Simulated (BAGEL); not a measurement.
# BSiNH6O (SMILES NBO[SiH3]): RI-MP2/def2-SVP (density fitting with qzvpp-jkfit)

Aim: the energy change on altering one bond length of BSiNH6O at RI-MP2/def2-SVP (density fitting with qzvpp-jkfit), from 2 runs. 

The results are computed with BAGEL 1.2.2.

2 further runs of the same task are left out: 2 set aside as unsound or not needed.

### 1 The structure to begin with

BSiNH6O: 10 atoms, total charge 0, spin state singlet. SMILES: `NBO[SiH3]`. The shape is that of a PBE0-D4/def2-TZVP optimisation. This is one conformer, not always the lowest.

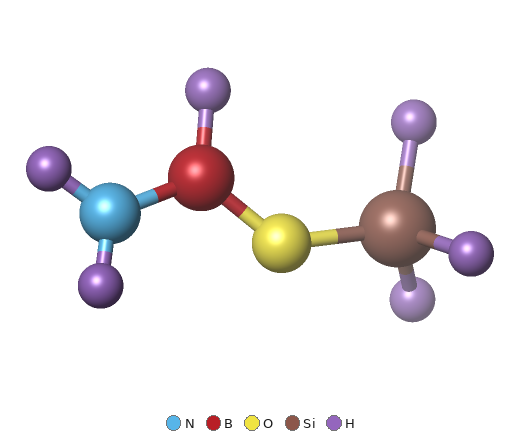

Viewed from a chosen angle; nitrogen blue, boron red, oxygen yellow, silicon brown, hydrogen purple.

### 2 The energy at RI-MP2/def2-SVP (density fitting with qzvpp-jkfit)

File input.json:

```json
{ "bagel" : [

{
  "title" : "molecule",
  "basis" : "svp",
  "df_basis" : "qzvpp-jkfit",
  "angstrom" : true,
  "geometry" : [
    { "atom" : "N", "xyz" : [      -1.386100,       1.603800,      -0.346500 ] },
    { "atom" : "B", "xyz" : [      -0.205000,       0.862600,      -0.300600 ] },
    { "atom" : "O", "xyz" : [      -0.228700,      -0.407700,       0.212700 ] },
    { "atom" : "Si", "xyz" : [       0.936300,      -1.545100,       0.418500 ] },
    { "atom" : "H", "xyz" : [      -1.425000,       2.537300,      -0.712000 ] },
    { "atom" : "H", "xyz" : [      -2.265800,       1.244400,      -0.015900 ] },
    { "atom" : "H", "xyz" : [       0.817400,       1.344200,      -0.710600 ] },
    { "atom" : "H", "xyz" : [       1.027100,      -1.884200,       1.861000 ] },
    { "atom" : "H", "xyz" : [       0.560400,      -2.761900,      -0.344400 ] },
    { "atom" : "H", "xyz" : [       2.252600,      -1.044600,      -0.059300 ] }
  ]
},

{ "title" : "hf" },

{ "title" : "mp2", "ncore" : 8 }

]}
```

On the command line:

```console
$ BAGEL_NUM_THREADS=1 BAGEL input.json > input.out
```

The program printed:

```text
* using 1 threads per process

  ===============================================================
  ===============================================================

  *** Geometry ***

  { "atom" : "N", "xyz" : [     -2.619349,      3.030743,     -0.654790 ] },
  { "atom" : "B", "xyz" : [     -0.387394,      1.630078,     -0.568052 ] },
  { "atom" : "O", "xyz" : [     -0.432180,     -0.770441,      0.401945 ] },
  { "atom" : "Si", "xyz" : [      1.769351,     -2.919816,      0.790850 ] },
  { "atom" : "H", "xyz" : [     -2.692860,      4.794802,     -1.345485 ] },
  { "atom" : "H", "xyz" : [     -4.281741,      2.351575,     -0.030047 ] },
  { "atom" : "H", "xyz" : [      1.544662,      2.540170,     -1.342839 ] },
  { "atom" : "H", "xyz" : [      1.940938,     -3.560622,      3.516780 ] },
  { "atom" : "H", "xyz" : [      1.059003,     -5.219235,     -0.650822 ] },
  { "atom" : "H", "xyz" : [      4.256797,     -1.974008,     -0.112061 ] },

  Number of auxiliary basis functions:      465

  Since a DF basis is specified, we compute 2- and 3-index integrals:
    o Being stored without compression. Storage requirement is 0.030 GB

  Number of basis functions:       90
  Number of electrons      :       40

    * METHOD: MOLECULE                             0.18

  *** RHF ***

  === Nuclear Repulsion ===
   154.8060623085

      * DIIS with orbital gradients will be used.

  === RHF iteration (svp) ===
      0       -446.09809311          0.02015450           0.05
      1       -446.26815736          0.01262193           0.05
      2       -446.34444012          0.00157028           0.05
      3       -446.34607196          0.00065882           0.05
      4       -446.34629393          0.00009095           0.05
      5       -446.34629907          0.00001914           0.05
      6       -446.34629936          0.00000622           0.05
      7       -446.34629939          0.00000112           0.05
      8       -446.34629939          0.00000031           0.05
      9       -446.34629939          0.00000009           0.05
     10       -446.34629939          0.00000003           0.05
     11       -446.34629939          0.00000001           0.05
    * SCF iteration converged.

    * Permanent dipole moment:
           (    0.288943,    -0.392481,     0.096138) a.u.

    * METHOD: HF                                   0.72

  *** RHF ***

  === Nuclear Repulsion ===
   154.8060623085

      * DIIS with orbital gradients will be used.

  === RHF iteration (svp) ===
      0       -446.34629939          0.00000000           0.05
    * SCF iteration converged.

    * Permanent dipole moment:
           (    0.288943,    -0.392481,     0.096138) a.u.

  === DF-MP2 calculation ===

    * freezing 8 orbitals
    * 3-index integral transformation done
    * assembly done

      MP2 correlation energy:   -0.5376156251      0.03

      MP2 total energy:       -446.8839150192

    * METHOD: MP2                                  0.14

  ===============================================================
```

Wall time 1.2 s (1 thread of Arm Neoverse V2, shared host); peak memory 0.12 GiB.

### 3 The distorted shape, same level

File mp2.json:

```json
{ "bagel" : [

{
  "title" : "molecule",
  "basis" : "svp",
  "df_basis" : "qzvpp-jkfit",
  "angstrom" : "true",
  "geometry" : [
    { "atom" : "N", "xyz" : [      -1.539497,       1.531543,      -0.284985 ] },
    { "atom" : "B", "xyz" : [      -0.358397,       0.790343,      -0.239085 ] },
    { "atom" : "O", "xyz" : [      -0.382097,      -0.479957,       0.274215 ] },
    { "atom" : "Si", "xyz" : [       0.782903,      -1.617357,       0.480015 ] },
    { "atom" : "H", "xyz" : [      -1.578397,       2.465043,      -0.650485 ] },
    { "atom" : "H", "xyz" : [      -2.419197,       1.172143,       0.045615 ] },
    { "atom" : "H", "xyz" : [       0.817400,       1.344200,      -0.710600 ] },
    { "atom" : "H", "xyz" : [       0.873703,      -1.956457,       1.922515 ] },
    { "atom" : "H", "xyz" : [       0.407003,      -2.834157,      -0.282885 ] },
    { "atom" : "H", "xyz" : [       2.099203,      -1.116857,       0.002215 ] }
  ]
},

{
  "title" : "hf"
},

{
  "title" : "mp2",
  "ncore" : 8
}

]}
```

On the command line:

```console
$ BAGEL_NUM_THREADS=1 BAGEL mp2.json > mp2.out
```

The program printed:

```text
* using 1 threads per process

  ===============================================================
  ===============================================================

  *** Geometry ***

  { "atom" : "N", "xyz" : [     -2.909228,      2.894197,     -0.538544 ] },
  { "atom" : "B", "xyz" : [     -0.677272,      1.493532,     -0.451805 ] },
  { "atom" : "O", "xyz" : [     -0.722059,     -0.906987,      0.518191 ] },
  { "atom" : "Si", "xyz" : [      1.479472,     -3.056362,      0.907097 ] },
  { "atom" : "H", "xyz" : [     -2.982738,      4.658256,     -1.229238 ] },
  { "atom" : "H", "xyz" : [     -4.571620,      2.215029,      0.086200 ] },
  { "atom" : "H", "xyz" : [      1.544662,      2.540170,     -1.342839 ] },
  { "atom" : "H", "xyz" : [      1.651059,     -3.697168,      3.633027 ] },
  { "atom" : "H", "xyz" : [      0.769124,     -5.355781,     -0.534575 ] },
  { "atom" : "H", "xyz" : [      3.966919,     -2.110554,      0.004186 ] },

  Number of auxiliary basis functions:      465

  Since a DF basis is specified, we compute 2- and 3-index integrals:
    o Being stored without compression. Storage requirement is 0.030 GB

  Number of basis functions:       90
  Number of electrons      :       40

    * METHOD: MOLECULE                             0.18

  *** RHF ***

  === Nuclear Repulsion ===
   154.2028073001

      * DIIS with orbital gradients will be used.

  === RHF iteration (svp) ===
      0       -446.08567878          0.02014307           0.05
      1       -446.25568672          0.01269652           0.05
      2       -446.33354501          0.00156936           0.05
      3       -446.33522356          0.00066337           0.05
      4       -446.33545283          0.00009110           0.05
      5       -446.33545821          0.00001958           0.05
      6       -446.33545853          0.00000720           0.05
      7       -446.33545858          0.00000145           0.05
      8       -446.33545859          0.00000043           0.05
      9       -446.33545859          0.00000015           0.05
     10       -446.33545859          0.00000005           0.05
     11       -446.33545859          0.00000001           0.05
    * SCF iteration converged.

    * Permanent dipole moment:
           (    0.395646,    -0.328937,     0.048061) a.u.

    * METHOD: HF                                   0.72

  *** RHF ***

  === Nuclear Repulsion ===
   154.2028073001

      * DIIS with orbital gradients will be used.

  === RHF iteration (svp) ===
      0       -446.33545859          0.00000000           0.05
    * SCF iteration converged.

    * Permanent dipole moment:
           (    0.395646,    -0.328938,     0.048061) a.u.

  === DF-MP2 calculation ===

    * freezing 8 orbitals
    * 3-index integral transformation done
    * assembly done

      MP2 correlation energy:   -0.5384464613      0.03

      MP2 total energy:       -446.8739050473

    * METHOD: MP2                                  0.14

  ===============================================================
```

It took 1.2 s on 1 thread of Arm Neoverse V2, shared host; peak memory 0.12 GiB.

### 4 Results

At RI-MP2/def2-SVP (density fitting with qzvpp-jkfit), 8 core orbitals frozen:

| quantity | value |
| --- | --- |
| first shape: total energy | -446.88392 Eh |
| first shape: correlation energy (8 core orbitals frozen) | -537.6 mEh |
| distorted shape: total energy | -446.87391 Eh |
| distorted shape: correlation energy (8 core orbitals frozen) | -538.4 mEh |
| energy change with the B2–H7 bond stretched from 1.202 to 1.383 Å | 0.272 eV |

What this shows: With the B2–H7 bond stretched from 1.202 to 1.383 Å the energy rises by 0.27 eV (6.3 kcal/mol). The first shape isn't relaxed at this level, so the change isn't measured from a minimum.
